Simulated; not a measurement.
**[PO3]− (metaphosphate (po31-) (8ci,9ci)): the energy, rung by rung**

[PO3]−: 4 atoms, total charge -1, spin state singlet. SMILES: `O=P(=O)[O-]`. Geometry: relaxed at GFN2-xTB.

```xyz
4

O     0.5800   -0.4194   -1.2974
P     0.0003    0.0005   -0.0001
O    -1.0570    1.0378    0.0380
O     0.4767   -0.6188    1.2595
```

Quantity: the energy change with the O1–P2 bond stretched from 1.482 to 1.852 Å, in eV. The values are calculated.

```
                      level                    kind  program  value (eV)  less CCSDT/STO-3G  CPU time (all runs)
  SVWN5/STO-3G (restricted)                     LDA  unnamed        0.39              +0.30                1.8 s
 revPBE/STO-3G (restricted)                     GGA  unnamed        0.04              -0.05                2.7 s
 r2SCAN/STO-3G (restricted)                meta-GGA  unnamed        0.33              +0.24                6.5 s
   PBE0/STO-3G (restricted)           global hybrid  unnamed        0.47              +0.38                2.6 s
wB97M-V/STO-3G (restricted)  range-separated hybrid  unnamed        0.55              +0.46                 44 s
 B2PLYP/STO-3G (restricted)           double hybrid  unnamed        0.37              +0.28                3.8 s
RPA@PBE/STO-3G (restricted)                     RPA  unnamed       -0.18              -0.27                4.3 s
    MP2/STO-3G (restricted)     perturbation theory  unnamed        0.50              +0.41               0.42 s
  CCSDT/STO-3G (restricted)   coupled cluster or CI  unnamed        0.09               0.00                1.5 s
 CCSDTQ/STO-3G (restricted)   coupled cluster or CI  unnamed        0.09               0.00                 49 s
```

Differences are taken from CCSDT/STO-3G (restricted) for orientation; it has basis-set and higher-order errors of its own. Its T1 diagnostic reaches 0.040, a sign that one reference may not serve. Sets without diffuse functions describe the anion poorly. The first shape isn't each level's own minimum. The values span -0.18 to 0.55 eV. All rows use very small basis sets, so none should be taken for the real molecule's value. In so small a basis fixed costs decide the times, and correlated methods can beat functionals. Times are those of the runs behind each value, whatever else they computed, on shared processors: orders of magnitude only.

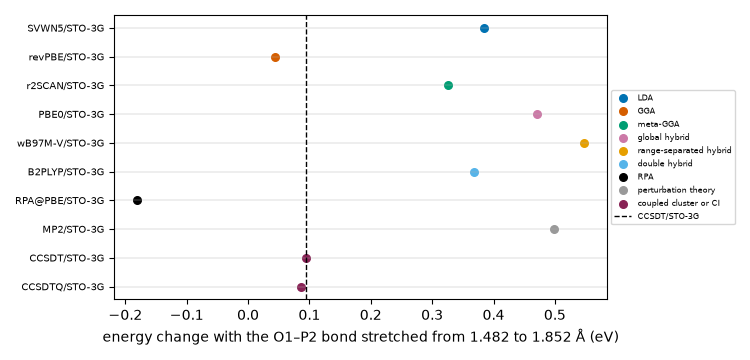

The values of the table, level by level.

Timing: 20 timed runs behind this (inputs of 4 atoms) took 0.2 to 27 s of wall time each (median 1.6 s), on one thread of Arm Neoverse V1. Launch command of the longest: `dft run in.yaml --threads 1 --pin off --max-ram 2610MiB --events-out events.jsonl --progress --plain --runs-dir runs`. The hosts were shared, so the times are rough. The program was a development build.
